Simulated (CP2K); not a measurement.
**C2H5BF (SMILES CC[B]F) at MNDO**

Aim: the energy change on altering one bond length of C2H5BF at MNDO, from 2 runs. 

The results are computed with CP2K 2026.2.

3 further runs of the same task are left out: 1 that didn't finish, 2 set aside as unsound or not needed.

## (1) Starting point

The species is C2H5BF (9 atoms), meant as a doublet with charge 0. As SMILES, `CC[B]F`. Geometry: relaxed at GFN2-xTB. This is one conformer, not always the lowest.

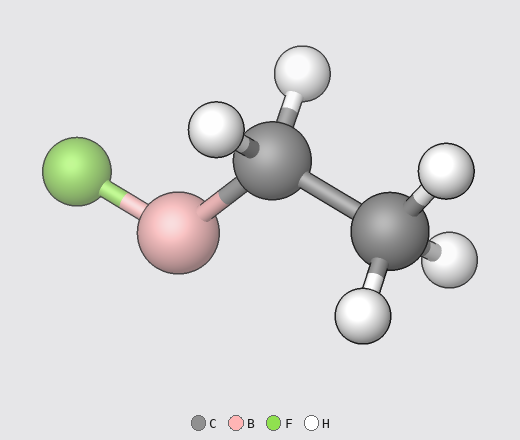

Viewed from a chosen angle; carbon grey, boron pink, fluorine green, hydrogen white.

## (2) Energy and gradient at MNDO

mol.inp reads:

```
&GLOBAL
  PROJECT mol
  RUN_TYPE ENERGY_FORCE
  PRINT_LEVEL MEDIUM
&END

&FORCE_EVAL
  METHOD QS
  &DFT
    MULTIPLICITY 2
    UKS T
    &QS
      METHOD MNDO
      EPS_DEFAULT 1.0E-10
      &SE
        &COULOMB
          CUTOFF [angstrom] 50
          RC_RANGE [angstrom] 0
        &END
        &EXCHANGE
          CUTOFF [angstrom] 50
          RC_RANGE [angstrom] 0
        &END
      &END
    &END
    &POISSON
      PERIODIC NONE
      POISSON_SOLVER ANALYTIC
    &END
    &SCF
      SCF_GUESS ATOMIC
      EPS_SCF 1.0E-07
      MAX_SCF 100
      ADDED_MOS 2
      &DIAGONALIZATION
        ALGORITHM STANDARD
      &END
      &MIXING
        METHOD DIRECT_P_MIXING
        ALPHA 0.4
      &END
    &END
    &PRINT
      &MOMENTS
        PERIODIC F
        REFERENCE COM
        MAX_MOMENT 1
      &END
      &MO ON
        ENERGIES T
        OCCUPATION_NUMBERS T
        NDIGITS 6
        &EACH
          QS_SCF 0
        &END
        ADD_LAST NUMERIC
      &END
      &HIRSHFELD OFF
      &END
    &END
  &END
  &SUBSYS
    &CELL
      ABC 10.1 12.6 9.8
      PERIODIC NONE
    &END
    &COORD
      C      0.350090     1.066300    -0.120890
      C     -0.356510    -0.281310     0.017380
      B      0.530420    -1.574560     0.237080
      F     -0.082940    -2.735650     0.354930
      H      1.027830     1.057240    -0.970770
      H     -0.371500     1.867140    -0.268480
      H      0.928590     1.288280     0.772360
      H     -1.061070    -0.229580     0.855550
      H     -0.964910    -0.457860    -0.877160
    &END
    &TOPOLOGY
      &CENTER_COORDINATES
      &END
    &END
  &END
  &PRINT
    &FORCES ON
    &END
  &END
&END
```

Run with:

```sh
$ OMP_NUM_THREADS=1 cp2k.psmp mol.inp > mol.out
```

The program printed:

```text
CP2K| version string:                                       CP2K version 2026.2
[...]
 GLOBAL| Method name                                                        CP2K
[...]
 GLOBAL| Run type                                                   ENERGY_FORCE
[...]
                             - Atoms:                                          9
[...]
                             - Spherical basis functions:                     21
[...]
 Number of electrons:                                                         12
[...]
     1 P_Mix/Diag. 0.40E+00    0.0     0.55374218       -25.9246925001 -2.59E+01
[...]
    22 DIIS/Diag.  0.56E-07    0.0     0.00000008       -32.2335722657  9.95E-14
  *** SCF run converged in    22 steps ***
  Core-core repulsion energy [eV]:                           1304.56794153485930
  Core Hamiltonian energy [eV]:                             -1401.02647665094878
  Two-electron integral energy [eV]:                        -1561.32314574927000
  Electronic energy [eV]:                                   -2181.68804952558366
  Total energy [eV]:                                         -877.12010799072448
  Atomic reference energy [eV]:                               874.35374361627737
  Heat of formation [kcal/mol]:                               -63.79388303177495
[...]
 SE_DIPOLE| Moment [Debye]          0.23007017      -0.91320454       0.13259317
 SE_DIPOLE| Derivative [a.u.]       0.00000000       0.00000000       0.00000000
 ENERGY| Total FORCE_EVAL ( QS ) energy [hartree]            -32.233572265726366
 FORCES| Atomic forces [hartree/bohr]
 FORCES|   Atom     x               y               z               |f|
 FORCES|      1 -3.42281727E-03 -1.99515671E-02  2.43495472E-03   2.03889605E-02
 FORCES|      2  1.60652547E-02  1.55997053E-02 -1.11701482E-03   2.24207701E-02
 FORCES|      3 -4.22753962E-02 -3.78018633E-02  2.58055851E-03   5.67701442E-02
 FORCES|      4  3.37771852E-02  2.97242411E-02 -1.99758517E-03   4.50379739E-02
 FORCES|      5  1.11990054E-02  1.35166915E-03 -1.40678051E-02   1.80318571E-02
 FORCES|      6 -1.15973403E-02  1.24006157E-02 -2.27344907E-03   1.71301531E-02
 FORCES|      7  9.52043262E-03  5.12241692E-03  1.43509956E-02   1.79674391E-02
 FORCES|      8 -7.42408073E-03 -1.33540084E-03  1.43865197E-02   1.62441442E-02
 FORCES|      9 -5.84224323E-03 -5.10981694E-03 -1.42971744E-02   1.62681047E-02
 FORCES| Sum     1.94289029E-16 -3.12250226E-17 -2.77555756E-16
 FORCES| Total atomic force                                       3.40235840E-16
[...]
```

It took 1.1 s on 1 thread of Intel Xeon 6975P-C (Granite Rapids), shared host; peak memory 0.18 GiB.

## (3) The distorted shape

molecule.inp reads:

```
&FORCE_EVAL
  METHOD QUICKSTEP
  &DFT
    MULTIPLICITY 2
    SPIN_POLARIZED T
    ! Quickstep
    &QS
      METHOD MNDO
      EPS_DEFAULT 1.0E-10
      &SE
        &COULOMB
          CUTOFF [angstrom] 50
          RC_RANGE [angstrom] 0
        &END
        &EXCHANGE
          CUTOFF [angstrom] 50
          RC_RANGE [angstrom] 0
        &END
      &END
    &END
    ! cluster boundary conditions
    &POISSON
      PERIODIC NONE
      POISSON_SOLVER ANALYTIC
    &END
    ! SCF settings
    &SCF
      SCF_GUESS ATOMIC
      EPS_SCF 1.0E-07
      MAX_SCF 100
      ADDED_MOS 2
      &DIAGONALIZATION
        ALGORITHM STANDARD
      &END
      &MIXING
        METHOD DIRECT_P_MIXING
        ALPHA 0.4
      &END
    &END
    ! extra output
    &PRINT
      &MOMENTS
        PERIODIC F
        REFERENCE COM
        MAX_MOMENT 1
      &END
      &MO ON
        ENERGIES T
        OCCUPATION_NUMBERS T
        NDIGITS 6
        &EACH
          QS_SCF 0
        &END
        ADD_LAST NUMERIC
      &END
      &HIRSHFELD OFF
      &END
    &END
  &END
  &SUBSYS
    ! vacuum box
    &CELL
      ABC 10.1 12.9 9.8
      PERIODIC NONE
    &END
    &COORD
      C      0.602615     0.786041    -0.069240
      C     -0.103985    -0.561569     0.069030
      B      0.782945    -1.854819     0.288730
      F      0.169585    -3.015909     0.406580
      H      1.280355     0.776981    -0.919120
      H     -0.371500     1.867140    -0.268480
      H      1.181115     1.008021     0.824010
      H     -0.808545    -0.509839     0.907200
      H     -0.712385    -0.738119    -0.825510
    &END
    &TOPOLOGY
      &CENTER_COORDINATES
      &END
    &END
  &END
  &PRINT
    &FORCES ON
    &END
  &END
&END

&GLOBAL
  PROJECT_NAME molecule
  RUN_TYPE ENERGY_FORCE
  PRINT_LEVEL MEDIUM
&END
```

Run with:

```sh
$ OMP_NUM_THREADS=1 cp2k.psmp -i molecule.inp -o molecule.out
```

The program printed:

```text
CP2K| version string:                                       CP2K version 2026.2
[...]
 GLOBAL| Method name                                                        CP2K
[...]
 GLOBAL| Run type                                                   ENERGY_FORCE
[...]
                             - Atoms:                                          9
[...]
                             - Spherical basis functions:                     21
[...]
 Number of electrons:                                                         12
[...]
     1 P_Mix/Diag. 0.40E+00    0.0     0.55405553       -26.0501979256 -2.61E+01
[...]
    27 DIIS/Diag.  0.77E-07    0.0     0.00000003       -32.1798969863 -3.34E-13
  *** SCF run converged in    27 steps ***
  Core-core repulsion energy [eV]:                           1288.86329301653927
  Core Hamiltonian energy [eV]:                             -1397.13399965551275
  Two-electron integral energy [eV]:                        -1534.77764543663193
  Electronic energy [eV]:                                   -2164.52282237382860
  Total energy [eV]:                                         -875.65952935728956
  Atomic reference energy [eV]:                               874.35374361627737
  Heat of formation [kcal/mol]:                               -30.11213692460177
[...]
 SE_DIPOLE| Moment [Debye]          0.04582003      -0.65539332       0.08791955
 SE_DIPOLE| Derivative [a.u.]       0.00000000       0.00000000       0.00000000
 ENERGY| Total FORCE_EVAL ( QS ) energy [hartree]            -32.179896986250078
 FORCES| Atomic forces [hartree/bohr]
 FORCES|   Atom     x               y               z               |f|
 FORCES|      1 -7.34448208E-02  5.37884943E-02 -1.13592089E-02   9.17408058E-02
 FORCES|      2  1.31977907E-02  2.87296778E-02 -3.01975011E-03   3.17599584E-02
 FORCES|      3 -4.17834021E-02 -3.80330082E-02  2.63775746E-03   5.65625333E-02
 FORCES|      4  3.38802195E-02  3.03141659E-02 -2.06904405E-03   4.55093273E-02
 FORCES|      5  1.20587115E-03  9.01470541E-03 -1.20770556E-02   1.51186742E-02
 FORCES|      6  7.98913035E-02 -8.95241857E-02  1.64752014E-02   1.21114130E-01
 FORCES|      7 -6.34088903E-05  1.18525965E-02  9.34132820E-03   1.50913378E-02
 FORCES|      8 -7.22432793E-03 -1.20506429E-03  1.42173398E-02   1.59929936E-02
 FORCES|      9 -5.65922498E-03 -4.93738165E-03 -1.41465682E-02   1.60165526E-02
 FORCES| Sum     1.30451205E-15  2.87964097E-16 -3.46944695E-17
 FORCES| Total atomic force                                       1.33636774E-15
[...]
```

Run time: 1.2 s. Hardware: 1 thread of Intel Xeon 6975P-C (Granite Rapids), shared host; peak memory 0.18 GiB.

## (4) Outcome

At MNDO:

| quantity | value |
| --- | --- |
| first shape: total energy | -32.23357 Eh |
| first shape: dipole moment | 0.95 D |
| first shape: HOMO energy (highest over α and β) | -9.55 eV |
| first shape: LUMO energy (lowest over α and β) | -0.43 eV |
| first shape: heat of formation at this unrelaxed shape | -63.8 kcal/mol |
| first shape: largest force on an atom | 2.919 eV/Å |
| distorted shape: total energy | -32.17990 Eh |
| distorted shape: dipole moment | 0.66 D |
| distorted shape: HOMO energy (highest over α and β) | -9.56 eV |
| distorted shape: LUMO energy (lowest over α and β) | -0.52 eV |
| distorted shape: heat of formation at this unrelaxed shape | -30.1 kcal/mol |
| distorted shape: largest force on an atom | 6.228 eV/Å |
| energy change with the C1–H6 bond stretched from 1.088 to 1.469 Å | 1.461 eV |

What this shows: With the C1–H6 bond stretched from 1.088 to 1.469 Å the energy rises by 1.46 eV (141 kJ/mol). The first shape isn't relaxed at this level, so the change isn't measured from a minimum. The largest force (first shape) is 2.92 eV/Å: the shape isn't a stationary point for this species at this level.
